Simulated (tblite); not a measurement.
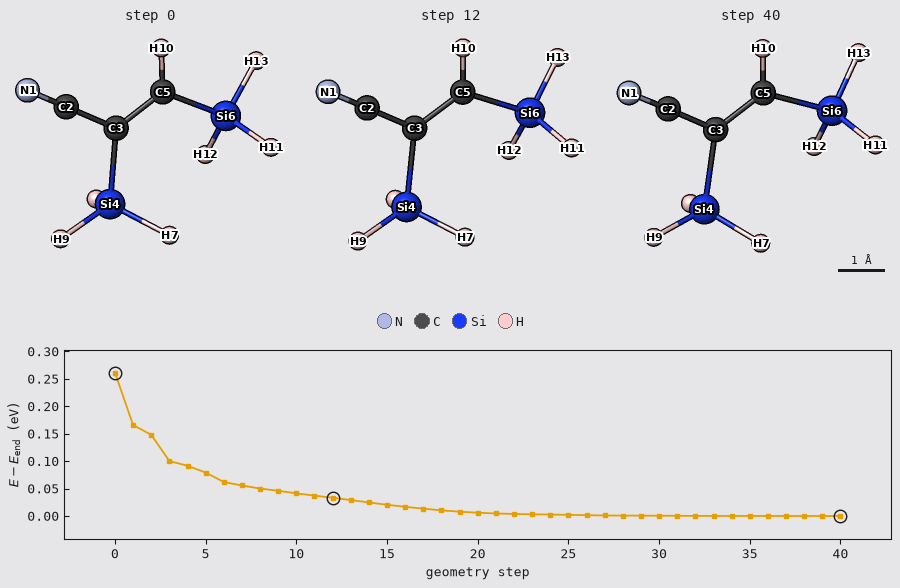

Frames of a relaxation of C$_{3}$H$_{7}$NSi$_{2}$, marked on the history of the run. The picture is a ball-and-stick view, seen at a tilt.

All numbers below come from tblite, GFN2-xTB geometry optimisation, gas phase. 

What happens along the run?

The atom that moves furthest after the best rigid fit is an H atom (0.27 Å). By element the largest moves are H 0.27 Å, Si 0.18 Å, N 0.08 Å, C 0.08 Å. Among the contacts that change: Si–Si 3.245 → 3.593 Å, C–C 1.469 → 1.408 Å, C–Si 1.841 → 1.900 Å, C–C 1.314 → 1.342 Å. Bond angles that change, for instance: Si–C–H 122.9° → 116.1°, C–C–Si 120.3° → 126.6°, H–Si–H 106.0° → 110.2°. After 40 geometry steps the energy has fallen by 0.262 eV. Cost: 0.18 s on 1 thread of Arm Neoverse V2 (shared host). From step 0 to 12: an H atom moves most (0.12 Å), energy −0.228 eV. From step 12 to 40: H atoms move most (0.17 Å), energy −0.033 eV.

| step | E − E(0), eV |
| --- | --- |
| 0 | 0.0000 |
| 1 | -0.0957 |
| 2 | -0.1134 |
| 3 | -0.1613 |
| 4 | -0.1699 |
| 5 | -0.1823 |
| 6 | -0.1995 |
| 7 | -0.2059 |
| 8 | -0.2115 |
| 9 | -0.2156 |
| 10 | -0.2202 |
| 12 | -0.2283 |
| 13 | -0.2324 |
| 15 | -0.2410 |
| 16 | -0.2448 |
| 18 | -0.2512 |
| 19 | -0.2537 |
| 21 | -0.2569 |
| 23 | -0.2584 |
| 24 | -0.2588 |
| 26 | -0.2600 |
| 27 | -0.2605 |
| 29 | -0.2609 |
| 31 | -0.2611 |
| 32 | -0.2613 |
| 34 | -0.2614 |
| 35 | -0.2614 |
| 37 | -0.2615 |
| 38 | -0.2615 |
| 40 | -0.2615 |
